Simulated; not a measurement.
## Single-point calculation, with input and output: CmAs

The run: single-point calculation of CmAs (4 atoms in the cell). Method and program: DFT PBE, scalar-relativistic, plane waves, PAW, spin-polarised.

It belongs to a series of runs on one base structure; here: antiferromagnetic, doubled cell, propagation vector (0, 0, 1/2). Figures and captions count atoms from 1; the log counts them from 0 in places.

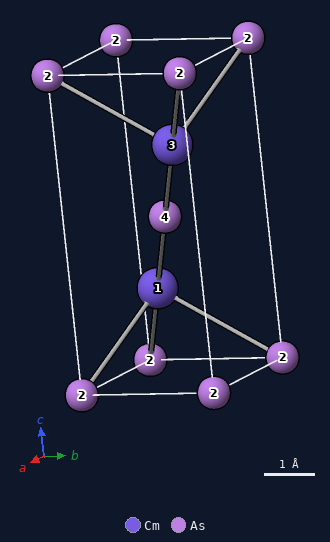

*The structure as given in the input (ball-and-stick view of the reduced cell, seen slightly off an axis; atoms are numbered from 1 in the order of the input).*

### Key numbers

```csv
quantity,value
outcome,converged
space group (tolerance 0.01 Å),Fm-3m (225)
electrons treated,66
free energy,−42106.2326 eV
Fermi energy,12.812 eV
gap on the k-point mesh,none (metallic)
net moment of the cell,0.00 μB
integrated absolute moment,14.01 μB
pressure,1.23 GPa
largest force (length of the vector),under 0.001 eV/Å
hardware,"4 threads of Intel Xeon (Granite Rapids), 64 GiB of memory available, shared host"
wall time,8.2 s (CPU time 18 s)
peak memory,0.79 GiB
```

### Notes

The electronic state found may not be the lowest one. The program warns: another magnetic order may lie lower. Spin–orbit coupling is left out, which matters for Cm.

### Input file
```yaml
crystal:
  lattice:
    - [0.0, 2.9504988144, 2.9504988144]
    - [2.9504988144, 0.0, 2.9504988144]
    - [5.9009976288, 5.9009976288, 0.0]
  atoms:
    - { symbol: Cm, position: [0.5, 0.5, 0.25], spin: 7.0 }
    - { symbol: As, position: [0.0, 0.0, 0.0] }
    - { symbol: Cm, position: [0.5, 0.5, 0.75], spin: -7.0 }
    - { symbol: As, position: [0.0, 0.0, 0.5] }
basis:
  ecutwfc: 420
  ecutrho_ratio: 4
kpoints:
  mp_grid: { grid: [10, 10, 5] }
hamiltonian:
  xc: pbe
scf:
  occupations: { method: gaussian, width: 0.05 }
output:
  forces: true
  stress: true
  eigenvalues: true
  populations: true
  write_density: true
  write_potential: true
  elf: true
  volumetric_format: npy
magnetization:
  spin_polarized: true
```

Launch command:
```bash
dft run input.yaml --threads 4 --pin off --max-ram 9216MiB --backend cpu --events-out ev --progress --plain --runs-dir out
```

### Log
```
Cm: projections on atomic orbitals take those of the free atom [Xe 4f14 5d10] 5f7 6s2 6p6 6d1 7s2, of charge +0.00 (hamiltonian.pseudopotentials.projection_atoms); the dataset's partial waves leave at most 1.5e-4 of an orbital's norm unspanned inside its sphere
Engine: dft, x86_64-unknown-linux-gnu
Pseudopotentials: kind: paw
Pseudopotential: Cm, paw, valence charge 18, recommended cutoff 420 eV (normal), Cm.paw
Pseudopotential: As, paw, valence charge 15, recommended cutoff 420 eV (normal), As.paw
Functional definition: PBE
  parameter kappa = 0.804
  parameter beta = 0.06672455060314922
  exchange = pbe_x(kappa = kappa, mu = beta*pi^2/3)
  correlation = pbe_c(beta = beta)
Crystal: 4 atoms, lattice volume = 102.742 Å³
Basis set: ecut = 420 eV, 1973 PW (Γ), exchange–correlation on 60×60×120 points (8 copies of the dense FFT grid, shifted against one another)
Bands: 48, of which v1, the nominal top of the filled ones, is band 33 counted from 1 (32 counted from 0)
Symmetry: 12 space group operations
Space group: R-3m (ITA 166), of the structure as read, at distance tolerance 4.7e-5 Å
Magnetic group: BNS 166.102 (UNI 1332), of the structure as read, at distance tolerance 4.7e-5 Å
k-points: 58 of 500
Non-local potential: Cm, projectors of the file, l = 0: 3, l = 1: 2, l = 2: 2, l = 3: 3
Non-local potential: As, projectors of the file, l = 0: 2, l = 1: 2, l = 2: 3, l = 3: 1
PAW form: soft (Blöchl's): semilocal exchange-correlation on the pseudo side does not see the compensation charge
PAW one-centre angular grid: Cm, 590 points (default); XC on 64 Gauss nodes
PAW one-centre angular grid: As, 590 points (default); XC on 64 Gauss nodes
Initial density: superposition of atomic densities (chi_scale 0.1, normalization cell, long waves kept (reshape's long-wave potential 0.00 eV rms))
Starting moments: Σ|m| = 14 μB on 2 of 4 sites
Starting magnetic order: antiferromagnet; a translation exchanges its spin sublattices: spin-degenerate at every k-point
Initial wavefunctions: pseudopotential atomic-orbital guess
Functional: x = pbe(κ = 0.804, μ = 0.2195149727645171), c = pbe(β = 0.06672455060314922)
SCF iter   1: F=—  HF=-42107.013133 eV  |F-HF|=—  |Δ(HF+E_count)|=         —  Δρ=2.36e-2 (↑2.36e-2 ↓2.36e-2)  dr2=3.02e0  dr2_m=2.27e-2  M=0.000 μB ∫|m|=13.970 μB  β_m=0.30  ethr=3.10e-3  ⟨swp⟩=5.4  Hψ=9207  notcnv=0  defer=21
Mixer restart at iter 1: flushing history
preconditioner: auto → Kerker (q_TF=auto, 2.534 Å⁻¹)  [metal: Δε(μ)=0.031 eV  Ē_g=10.899 eV  σ=0.050 eV  W_gap=0.32  n_scr=28 (ndim 8)  ℏωp=23.7 eV  f_vac=0.000  D(μ)=1.20/eV (n_scr^D=2)]
spin=Collinear: Kerker preconditioning applied to the charge; magnetization (m = ρ↑ − ρ↓) channel mixes plain (no charge-response kernel on spin).
SCF iter   2: F=—  HF=-42106.583123 eV  |F-HF|=—  |Δ(HF+E_count)|=   4.30e-1  Δρ=1.64e-2 (↑1.64e-2 ↓1.64e-2)  dr2=1.38e0  dr2_m=5.27e-3  M=0.000 μB ∫|m|=13.940 μB  β_m=0.54  ethr=3.10e-3  ⟨swp⟩=2.0  Hψ=3687  notcnv=0  defer=428
SCF iter   3: F=—  HF=-42106.239270 eV  |F-HF|=—  |Δ(HF+E_count)|=   3.44e-1  Δρ=5.43e-3 (↑5.43e-3 ↓5.43e-3)  dr2=1.06e-1  dr2_m=1.00e-3  M=0.000 μB ∫|m|=13.921 μB  β_m=0.67  ethr=2.10e-3  ⟨swp⟩=2.0  Hψ=3980  notcnv=0  defer=428
SCF iter   4: F=—  HF=-42106.220248 eV  |F-HF|=—  |Δ(HF+E_count)|=   1.90e-2  Δρ=1.81e-3 (↑1.81e-3 ↓1.81e-3)  dr2=1.30e-2  dr2_m=3.21e-4  M=0.000 μB ∫|m|=13.956 μB  β_m=0.80  ethr=1.60e-4  ⟨swp⟩=2.2  Hψ=4425  notcnv=0  defer=406
SCF iter   5: F=—  HF=-42106.230505 eV  |F-HF|=—  |Δ(HF+E_count)|=   1.03e-2  Δρ=9.89e-4 (↑9.89e-4 ↓9.89e-4)  dr2=4.06e-3  dr2_m=8.42e-5  M=0.000 μB ∫|m|=13.984 μB  β_m=0.90  ethr=1.97e-5  ⟨swp⟩=2.8  Hψ=4934  notcnv=0  defer=406
SCF iter   6: F=—  HF=-42106.232560 eV  |F-HF|=—  |Δ(HF+E_count)|=   2.05e-3  Δρ=3.06e-4 (↑3.06e-4 ↓3.06e-4)  dr2=1.29e-4  dr2_m=3.89e-5  M=0.000 μB ∫|m|=14.007 μB  β_m=0.95  ethr=6.15e-6  ⟨swp⟩=2.0  Hψ=5159  notcnv=0  defer=406
SCF iter   7: F=—  HF=-42106.232556 eV  |F-HF|=—  |Δ(HF+E_count)|=   3.90e-6  Δρ=8.82e-5 (↑8.82e-5 ↓8.82e-5)  dr2=2.73e-5  dr2_m=5.06e-7  M=0.000 μB ∫|m|=14.005 μB  β_m=0.97  ethr=1.95e-7  ⟨swp⟩=2.0  Hψ=4581  notcnv=0  defer=406
SCF iter   8: F=—  HF=-42106.232566 eV  |F-HF|=—  |Δ(HF+E_count)|=   1.03e-5  Δρ=2.66e-5 (↑2.66e-5 ↓2.66e-5)  dr2=2.24e-6  dr2_m=2.36e-7  M=0.000 μB ∫|m|=14.005 μB  β_m=0.99  ethr=4.13e-8  ⟨swp⟩=2.0  Hψ=4571  notcnv=0  defer=406
SCF iter   9: F=—  HF=-42106.232567 eV  |F-HF|=—  |Δ(HF+E_count)|=   8.04e-7  Δρ=7.98e-6 (↑7.98e-6 ↓7.98e-6)  dr2=2.65e-7  dr2_m=1.29e-8  M=0.000 μB ∫|m|=14.005 μB  β_m=0.99  ethr=3.39e-9  ⟨swp⟩=2.9  Hψ=4697  notcnv=0  defer=406
SCF iter  10: F=-42106.232567 eV  HF=-42106.232567 eV  |F-HF|=2.15e-8  |Δ(HF+E_count)|=   1.50e-7  Δρ=2.82e-6 (↑2.82e-6 ↓2.82e-6)  dr2=3.90e-8  dr2_m=2.24e-10  M=0.000 μB ∫|m|=14.005 μB  ethr=1.52e-10  ⟨swp⟩=11.7  Hψ=18903  notcnv=0
SCF 1 converged in 10 iterations: F = -42106.232567 eV  dr2 = 3.90e-8
  greatest PAW one-centre occupation: 0.999 electrons in one spin orbital (limit 2), on the As atom at site 3 (counted from 0), in its partial waves of l = 2
```

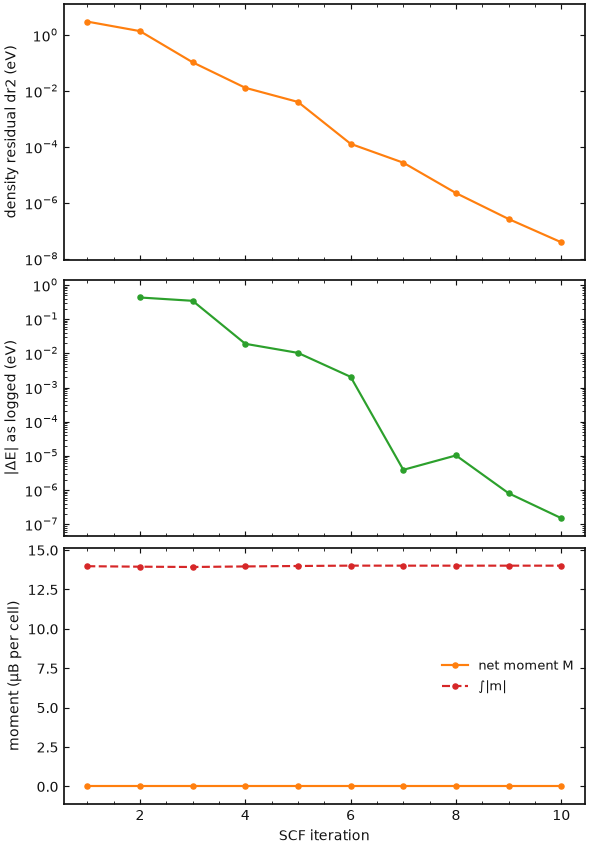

*Convergence of the self-consistent field: density residual dr2, size of the energy change and magnetic moment against the SCF iteration.*

The residual falls at every step. The net moment stays at 0.0 μB per cell.

```
WARN: an SCF from ferromagnetic starting moments (-7.00, 0.00, -7.00, 0.00 Bohr magnetons, atom by atom) was not made, by what the run has read of turns of its moments that order reads lower: the deck asks for what bars it, or types moments that do (magnetization.spin_polarized, in the input reference, names some of the keys), or the run goes by scf.lower_state_search: light, the default, which as a rule tries one only behind a close that has lost an order of both signs, or on which an open d or half-filled 4f shell of a PAW file has lost a moment that was set nearer to Hund's than to what is left; or, under a Hubbard U, one that names an f shell that the input leaves bare beside given moments, or a larger moment for a shell of low spin that is given one. standard, with a start from the atoms, tries one behind each close (in a relaxation, ahead of its steps or at their end). To set out from that order, type those moments (crystal.atoms[].spin; where shells were raised to Hund's moment, beside crystal.symmetry.detect: false) under scf.lower_state_search: light. The bands of the close that named these starting moments, or of the one ahead of a search that led to it (under cold or Methfessel-Paxton smearing those of the Gaussian ahead of it) read a cost of -81.15 meV for the turn to them, carried on from a small turn
SCF converged after 10 iterations
Magnetization: 0.0000 μB (33.0000 up, 33.0000 down)
Absolute magnetization: 14.0066 μB (∫|ρ↑−ρ↓|, with the PAW one-centre terms)
Spin contamination: 6.9680 ħ² per cell (⟨S²⟩ above its minimum at these occupations)
Per-site moments (μB) at R_I (Å): [(6.665320870043127, 1.21708076094), (1.867136533845783e-16, 1.21708076094), (-6.665320870043127, 1.21708076094), (-1.8317530880371843e-16, 1.21708076094)]
Free energy (F): -42106.232567 eV
Harris-Foulkes:  -42106.232567 eV  (|F-HF|=2.15e-8)
Internal energy: -42106.231824 eV  (E = F + TS)
E sigma→0 (E₀):  -42106.232196 eV
Entropy (-TS):   -0.000743 eV (-0.186 meV/atom)
Fermi energy:    12.812359 eV
--- Per-component energies (eV) ---
  E_band       = -372.936548
  E_kinetic    = 922.796991
  E_local      = -6875.725470  (includes V_loc(G=0)·N_el)
  E_nonlocal   = 222.555742
  E_hartree    = 3197.936904
  E_xc         = -512.600422
  E_vxc        = -545.799855  (∫ρ·V_xc dr)
  E_paw        = -31483.028239  (= ΣΔE_a)
  E_vpaw       = -492.623865  (= ΣTr[D̂ρ^β])
  E_aug_tail   = 0.000017  (compensation charges beyond the density's cutoff)
  E_ewald      = -7578.167347
  E_smearing   = -0.000743  (= −TS)
  E_closure    = 0.000000  (closes the sum)
  Σ components = -42106.232567   (vs F -42106.232567, Δ=0.00e0)
--- Forces (eV/Å), atoms counted from 1 ---
  atom   1  Cm     0.00000000     0.00000000     0.00000000
  atom   2  As     0.00000000     0.00000000    -0.00000000
  atom   3  Cm     0.00000000     0.00000000     0.00000000
  atom   4  As    -0.00000000    -0.00000000     0.00000000
  max |Σ_I F_I| component: 2.65e-28 eV/Å
--- Stress (GPa, compression-positive) ---
        1.234628       0.109321      -0.109321
        0.109321       1.234628      -0.109321
       -0.109321      -0.109321       1.234628
  P = ⅓ Tr σ = 1.2346 GPa (12.346 kbar)
--- Band table (eV; the first three rows and the last of 116) ---
  k-point 0 ↑: bands = ["-38.5063", "-34.7762", "-21.4492", "-21.4492", "-21.4484", "-21.4484", "-21.4345", "-21.4345", "-21.4339", "-21.4339", "-21.4338", "-21.4336", "-8.5550", "-8.3764", "-8.3764", "-5.8959", "-5.6837", "-5.6837", "1.9566", "3.7324", "8.4609", "10.1082", "10.1082", "10.1230", "10.2991", "10.3650", "10.3650", "10.4582", "10.8845", "10.8845", "12.9076", "12.9789", "12.9789", "14.0364", "14.2175", "14.2175", "14.3949", "14.5664", "14.5664", "14.5757", "15.2541", "15.3156", "15.3156", "15.6849", "15.6849", "15.8921", "17.6558", "17.7368"]
  k-point 1 ↑: bands = ["-38.5063", "-34.7762", "-21.4491", "-21.4491", "-21.4484", "-21.4484", "-21.4345", "-21.4345", "-21.4340", "-21.4340", "-21.4338", "-21.4337", "-8.5518", "-8.3764", "-8.3764", "-5.9054", "-5.6838", "-5.6838", "2.0990", "3.5169", "8.7541", "10.0818", "10.0818", "10.1155", "10.2971", "10.3631", "10.3631", "10.4581", "11.0209", "11.0209", "12.4182", "12.7712", "12.7712", "13.8574", "14.1346", "14.1346", "14.3859", "14.3949", "14.5593", "14.5593", "15.0070", "15.0070", "15.2481", "16.6308", "16.6893", "16.6893", "16.9683", "17.3041"]
  k-point 2 ↑: bands = ["-38.5063", "-34.7762", "-21.4489", "-21.4489", "-21.4486", "-21.4486", "-21.4343", "-21.4343", "-21.4341", "-21.4341", "-21.4338", "-21.4337", "-8.5466", "-8.3764", "-8.3764", "-5.9206", "-5.6839", "-5.6839", "2.4889", "3.0207", "9.3943", "10.0474", "10.0474", "10.0791", "10.2853", "10.3600", "10.3600", "10.4582", "11.3167", "11.3167", "11.5213", "12.3404", "12.3404", "13.6637", "14.0578", "14.0578", "14.3280", "14.3681", "14.3681", "14.3949", "15.4302", "15.4302", "15.5068", "15.9519", "16.5066", "16.5066", "18.1484", "18.1484"]
  k-point 57 ↓: bands = ["-38.5022", "-34.7705", "-21.4490", "-21.4487", "-21.4481", "-21.4476", "-21.4341", "-21.4341", "-21.4340", "-21.4339", "-21.4332", "-21.4330", "-8.5673", "-8.5204", "-8.4768", "-5.9588", "-5.8868", "-5.7995", "3.2770", "3.4133", "9.3287", "9.8290", "10.2177", "10.3124", "10.3294", "10.3406", "10.3411", "10.3924", "10.5926", "11.0791", "11.2243", "11.2975", "11.3306", "14.0096", "14.0714", "14.0841", "14.1185", "14.2611", "14.2646", "14.3066", "16.0136", "16.3634", "16.3987", "17.2358", "17.5396", "17.8644", "17.8756", "18.8519"]
--- Löwdin populations: 4 sites ---
  site symbol       q [e]    m [muB]
     0     Cm     17.7247     6.9727
     1     As     15.2403    -0.0000
     2     Cm     17.7247    -6.9727
     3     As     15.2403    -0.0000
  spilling = 0.001060 (of n_electrons = 66.000000)
```

### File populations.tsv
```
# site	symbol	l	j	q_up	q_dn
# orbitals = lowdin
# n_electrons = 66.000000
# spilling = 0.001060
# projection_atom_Cm: [Xe 4f14 5d10] 5f7 6s2 6p6 6d1 7s2
0	Cm	0_6S	-	0.982134	0.985202
0	Cm	0_7S	-	0.247275	0.214199
0	Cm	1_6P	-	2.990088	2.983716
0	Cm	2_6D	-	1.171762	0.977485
0	Cm	3_5F	-	6.957443	0.215442
1	As	0_4S	-	0.755300	0.755300
1	As	1_4P	-	1.866586	1.866586
1	As	2_3D	-	4.998257	4.998257
2	Cm	0_6S	-	0.985202	0.982134
2	Cm	0_7S	-	0.214199	0.247275
2	Cm	1_6P	-	2.983716	2.990088
2	Cm	2_6D	-	0.977485	1.171762
2	Cm	3_5F	-	0.215442	6.957443
3	As	0_4S	-	0.755300	0.755300
3	As	1_4P	-	1.866586	1.866586
3	As	2_3D	-	4.998257	4.998257
```

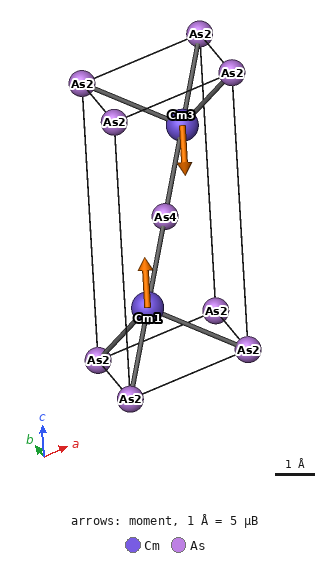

*Magnetic moments of the sites as orange arrows (ball-and-stick view of the reduced cell, seen slightly off an axis; atoms are numbered from 1 in the order of the input); small moments hardly show. The run is collinear, so the axis drawn is arbitrary.*

Site moments: Cm1 (6.67 μB); Cm3 (−6.67 μB). They are counted near the atoms and needn't add up to the moment of the cell.

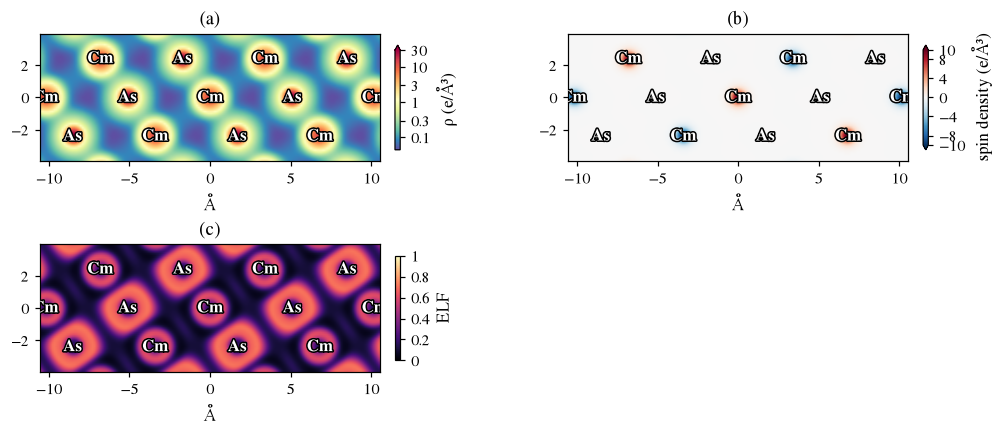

*(a) valence electron density; (b) spin density; (c) ELF on the (110) plane of the conventional cell of the magnetic structure.*

Atoms in the plane: Cm and As. Cm–As (2.95 Å): ρ is about 0.27 e/Å³ halfway; the ELF peaks at about 0.70 in the valence shell of As, 1.0 Å from its nucleus, and drops to about 0.20 between the two atoms; a polar contact without a shared pair, in a metal. Away from the nuclei the density in this plane falls to 0.04 e/Å³ at its lowest. The strong features right at Cm lie inside the PAW spheres (semicore, d or f shells) and say nothing about bonding. The cell of the calculation (4 atoms) carries 0.0 μB net. The fields are those of the smooth PAW valence density.

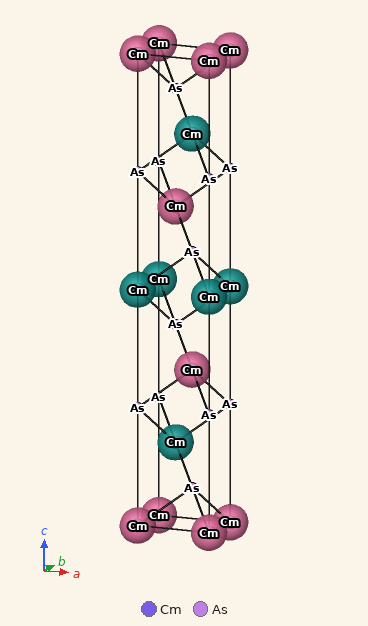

*Isosurfaces of the magnetisation density (up minus down) at +0.8 (teal) and −0.8 e/Å³ (pink), seen slightly off an axis. Sticks mark near contacts. The outline is the cell set on symmetry axes of the magnetic structure.*

The cell of the calculation (4 atoms) carries 0.0 μB net.
